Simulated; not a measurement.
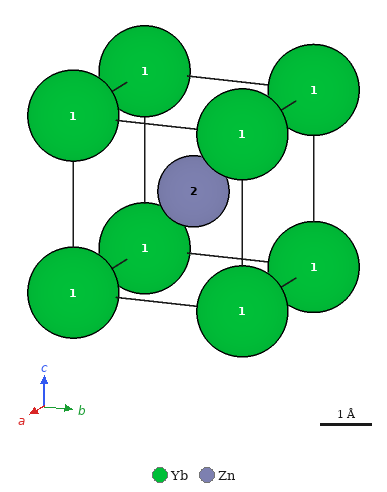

*The structure as given in the input (spheres-only view of the cell of the calculation, seen slightly off an axis; atoms are numbered from 1 in the order of the input). An atom can appear more than once, as a periodic image.*

# YbZn: single-point calculation

System: YbZn (Pm-3m, 2 atoms in the cell).
Method: DFT PBEsol, scalar-relativistic, plane waves, PAW, no spin polarisation.

It belongs to a series of runs on one base structure; here: volume 23.614 Å³/atom. Figures and captions count atoms from 1; the log counts them from 0 in places.

**What the program printed**
```
Engine: dft, aarch64-unknown-linux-gnu
Pseudopotentials: kind: paw
Pseudopotential: Yb, paw, valence charge 24, recommended cutoff 420 eV (normal), Yb.paw
Pseudopotential: Zn, paw, valence charge 12, recommended cutoff 420 eV (normal), Zn.paw
Functional definition: PBEsol
  exchange = pbesol_x
  correlation = pbesol_c
Crystal: 2 atoms, lattice volume = 47.228 Å³
Basis set: ecut = 420 eV, 925 PW (Γ), exchange–correlation on 50×50×50 points (8 copies of the dense FFT grid, shifted against one another)
Bands: 22, of which v1, the nominal top of the filled ones, is band 18 counted from 1 (17 counted from 0)
Symmetry: 48 space group operations
Space group: Pm-3m (ITA 221), of the structure as read, at distance tolerance 3.6e-5 Å
k-points: 56 of 1000
Non-local potential: Yb, projectors of the file, l = 0: 3, l = 1: 2, l = 2: 2, l = 3: 3
Non-local potential: Zn, projectors of the file, l = 0: 2, l = 1: 2, l = 2: 3, l = 3: 1
PAW form: soft (Blöchl's): semilocal exchange-correlation on the pseudo side does not see the compensation charge
PAW frozen core: Yb, regenerated for the run's functional, and the local potential with it (the file was generated under x = pbe(κ = 0.804, μ = 0.2195149727645171), c = pbe(β = 0.06672455060314922))
PAW frozen core: Zn, regenerated for the run's functional, and the local potential with it (the file was generated under x = pbe(κ = 0.804, μ = 0.2195149727645171), c = pbe(β = 0.06672455060314922))
PAW one-centre angular grid: Yb, 590 points (default); XC on 64 Gauss nodes
PAW one-centre angular grid: Zn, 590 points (default); XC on 64 Gauss nodes
Initial density: superposition of atomic densities (neutral atoms: chi_scale 0, normalization atom), corrected by the library's trained network
Initial wavefunctions: pseudopotential atomic-orbital guess
Functional: x = pbesol(κ = 0.804, μ = 0.12345679012345678), c = pbesol(β = 0.046)
SCF iter   1: F=—  HF=-16958.015964 eV  |F-HF|=—  |Δ(HF+E_count)|=         —  Δρ=1.50e-2  dr2=1.03e-1  ethr=1.77e-3  ⟨swp⟩=6.0  Hψ=5786  notcnv=0
preconditioner: auto → Kerker (q_TF=auto, 2.608 Å⁻¹)  [metal: Δε(μ)=0.027 eV  Ē_g=9.386 eV  σ=0.050 eV  W_gap=0.28  n_scr=18 (ndim 8)  ℏωp=31.5 eV  f_vac=0.000  D(μ)=1.40/eV (n_scr^D=6)]
SCF iter   2: F=—  HF=-16958.005479 eV  |F-HF|=—  |Δ(HF+E_count)|=   1.05e-2  Δρ=4.90e-3  dr2=1.34e-2  ethr=2.86e-4  ⟨swp⟩=2.4  Hψ=2736  notcnv=0  defer=8
SCF iter   3: F=—  HF=-16958.003440 eV  |F-HF|=—  |Δ(HF+E_count)|=   2.04e-3  Δρ=1.81e-3  dr2=2.84e-3  ethr=3.72e-5  ⟨swp⟩=1.2  Hψ=1345  notcnv=0  defer=9
SCF iter   4: F=—  HF=-16958.002795 eV  |F-HF|=—  |Δ(HF+E_count)|=   6.44e-4  Δρ=5.11e-4  dr2=1.64e-4  ethr=7.88e-6  ⟨swp⟩=2.0  Hψ=1834  notcnv=0  defer=9
SCF iter   5: F=—  HF=-16958.002898 eV  |F-HF|=—  |Δ(HF+E_count)|=   1.03e-4  Δρ=3.24e-4  dr2=6.16e-5  ethr=4.57e-7  ⟨swp⟩=2.0  Hψ=2190  notcnv=0  defer=9
SCF iter   6: F=—  HF=-16958.002896 eV  |F-HF|=—  |Δ(HF+E_count)|=   1.64e-6  Δρ=8.50e-5  dr2=3.90e-6  ethr=1.71e-7  ⟨swp⟩=2.7  Hψ=2153  notcnv=0  defer=9
SCF iter   7: F=—  HF=-16958.002897 eV  |F-HF|=—  |Δ(HF+E_count)|=   3.84e-7  Δρ=4.63e-5  dr2=1.07e-6  ethr=1.08e-8  ⟨swp⟩=2.6  Hψ=2282  notcnv=0  defer=9
SCF iter   8: F=-16958.002896 eV  HF=-16958.002896 eV  |F-HF|=5.56e-8  |Δ(HF+E_count)|=   2.98e-7  Δρ=1.26e-5  dr2=4.50e-8  ethr=2.78e-10  ⟨swp⟩=7.0  Hψ=7720  notcnv=0
SCF 1 converged in 8 iterations: F = -16958.002896 eV  dr2 = 4.50e-8
  greatest PAW one-centre occupation: 0.997 electrons in one spin orbital (limit 2), on the Yb atom at site 0 (counted from 0), in its partial waves of l = 0
SCF converged after 8 iterations
Free energy (F): -16958.002896 eV
Harris-Foulkes:  -16958.002896 eV  (|F-HF|=5.56e-8)
Internal energy: -16958.000908 eV  (E = F + TS)
E sigma→0 (E₀):  -16958.001902 eV
Entropy (-TS):   -0.001988 eV (-0.994 meV/atom)
Fermi energy:    11.321838 eV
--- Per-component energies (eV) ---
  E_band       = 76.163653
  E_kinetic    = 487.548310
  E_local      = -7553.575841  (includes V_loc(G=0)·N_el)
  E_nonlocal   = 1160.661805
  E_hartree    = 3254.272218
  E_xc         = -298.935909
  E_vxc        = -256.689870  (∫ρ·V_xc dr)
  E_paw        = -9020.802841  (= ΣΔE_a)
  E_vpaw       = -270.347555  (= ΣTr[D̂ρ^β])
  E_aug_tail   = -0.000343  (compensation charges beyond the density's cutoff)
  E_ewald      = -4989.094856
  E_core_change = 1.926549  (= ΣΔE_core)
  E_smearing   = -0.001988  (= −TS)
  E_closure    = -0.000000  (closes the sum)
  Σ components = -16958.002896   (vs F -16958.002896, Δ=0.00e0)
--- Forces (eV/Å), atoms counted from 1 ---
  atom   1  Yb    -0.00000000     0.00000000    -0.00000000
  atom   2  Zn     0.00000000    -0.00000000    -0.00000000
  max |Σ_I F_I| component: 2.39e-29 eV/Å
--- Stress (GPa, compression-positive) ---
       -3.779572      -0.000000       0.000000
       -0.000000      -3.779572       0.000000
       -0.000000       0.000000      -3.779572
  P = ⅓ Tr σ = -3.7796 GPa (-37.796 kbar)
--- Band table (eV; the first three rows and the last of 56) ---
  k-point 0: bands = ["-40.1082", "-12.3476", "-12.3476", "-12.3476", "4.1812", "4.2498", "4.2498", "4.4217", "4.4217", "4.4217", "10.9499", "10.9499", "10.9499", "10.9508", "10.9508", "10.9508", "10.9906", "12.3639", "12.3639", "16.1090", "16.1090", "16.1090"]
  k-point 1: bands = ["-40.1075", "-12.3722", "-12.3455", "-12.3455", "4.2542", "4.2625", "4.3310", "4.4183", "4.4183", "4.4230", "10.9372", "10.9455", "10.9520", "10.9520", "10.9567", "10.9567", "10.9900", "12.1995", "12.4141", "15.5955", "15.5955", "15.6965"]
  k-point 2: bands = ["-40.1055", "-12.4360", "-12.3401", "-12.3401", "4.2656", "4.3003", "4.4094", "4.4094", "4.4263", "4.7638", "10.8749", "10.9349", "10.9568", "10.9568", "10.9740", "10.9740", "10.9882", "11.5072", "12.5518", "14.8562", "14.8562", "15.5834"]
  k-point 55: bands = ["-40.0846", "-12.5314", "-12.5314", "-12.5314", "4.3251", "4.3251", "4.3251", "4.5393", "4.5393", "10.0965", "10.0965", "10.0965", "10.1417", "10.9595", "10.9595", "10.9595", "11.0072", "11.0072", "11.0072", "11.6666", "16.4826", "16.4826"]
```

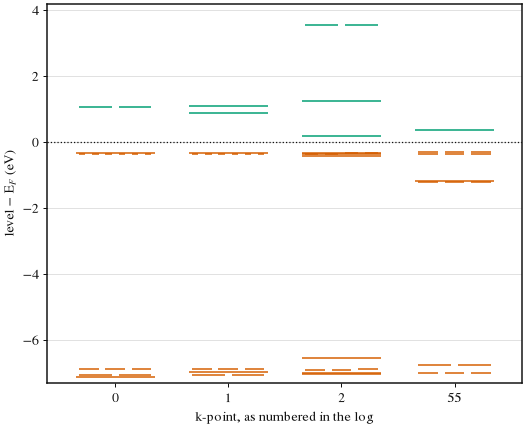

*Kohn–Sham levels near the Fermi level (dotted) at the few k-points that the log prints; levels within 0.02 eV of each other stand side by side.*

The system is metallic on the full mesh.

The run was set up as follows.

**Input**
```yaml
crystal:
  lattice:
    - [3.6146626816, 0.0, 0.0]
    - [0.0, 3.6146626816, 0.0]
    - [0.0, 0.0, 3.6146626816]
  atoms:
    - { symbol: Yb, position: [0.0, 0.0, 0.0] }
    - { symbol: Zn, position: [0.5, 0.5, 0.5] }
basis:
  ecutwfc: 420
  ecutrho_ratio: 4
kpoints:
  mp_grid: { grid: [10, 10, 10] }
hamiltonian:
  xc: pbesol
scf:
  occupations: { method: gaussian, width: 0.05 }
output:
  forces: true
  stress: true
  eigenvalues: true
```

Run as:
```bash
dft run input.yaml --threads 4 --pin off --max-ram 8192MiB --backend cpu --events-out ev --progress --plain --runs-dir out
```

**Results in brief**

| quantity | value |
| --- | --- |
| outcome | converged |
| space group (tolerance 0.01 Å) | Pm-3m (221) |
| electrons treated | 36 |
| free energy | −16958.0029 eV |
| Fermi energy | 11.322 eV |
| gap on the k-point mesh | none (metallic) |
| pressure | −3.78 GPa |
| largest force (length of the vector) | under 0.001 eV/Å |
| hardware | 4 threads of Arm Neoverse V2, 24 GiB of memory available, shared host |
| wall time | 1.2 s (CPU time 4 s) |
| peak memory | 0.28 GiB |
